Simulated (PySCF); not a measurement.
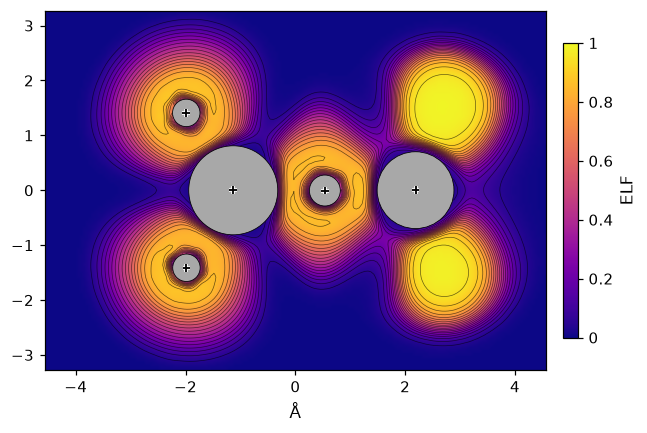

The ELF on a plane through atoms (crosses mark nuclei in the plane; grey discs cover the cores).

The calculation used PySCF, CAM-B3LYP/def2-SVPD, SCF density, gas phase.

Candidates:
A. C2H9AlOSi
B. AlF2H3OSi
C. C3H11PSSi2

Q: Which system is this?

A: Candidate B: AlF2H3OSi on the plane of atoms F2, Al1 and O4, which holds Al, F, O and Si. Al–F (1.65 Å): the ELF peaks at about 0.85 in the valence shell of F, 0.6 Å from its nucleus, and is about 0.30 at the midpoint. Si–O (1.65 Å): the ELF peaks at about 0.85 between the atoms; a shared but strongly polarised pair.

Cost: 3 timed runs behind this (TDDFT CAM-B3LYP/def2-SVPD; inputs of 8 to 18 atoms) took 1.7 to 4.7 min of wall time each, on one thread of Intel Xeon at 2.5 GHz. The hosts were shared with other jobs, which can slow a run.
